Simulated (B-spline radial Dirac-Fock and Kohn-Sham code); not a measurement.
Md, Lr, Rf, Db, Bh, Hs, Mt, Ds, Rg, Cn, Mc and Lv. Computed with a B-spline radial atomic code: Dirac–Fock ΔSCF (average of configuration, Fermi nucleus, Breit and QED terms, no correlation).

What should this plot look like? A Moseley plot: X-ray line energies of free neutral atoms against atomic number.

Lα1 runs from 16.74 keV (Md) to 22.73 keV (Lv), and its square root rises by 0.0451 √keV a unit of Z on average; Lβ1 runs from 22.55 keV (Md) to 35.34 keV (Lv), and its square root rises by 0.0798 √keV a unit of Z on average. The non-relativistic hydrogen-like slope for Lα1 is 0.0435 √keV.

Here it is:

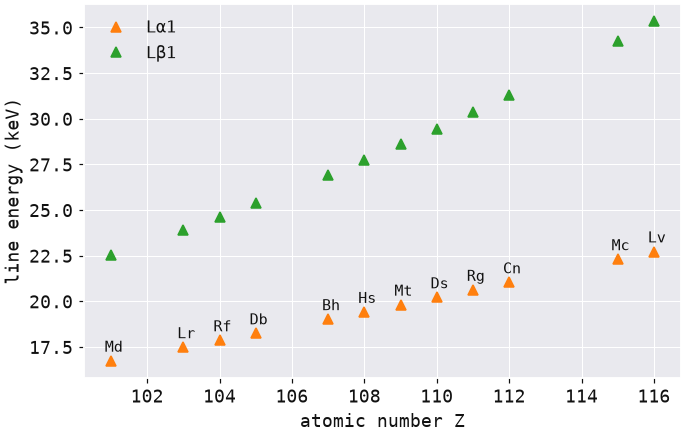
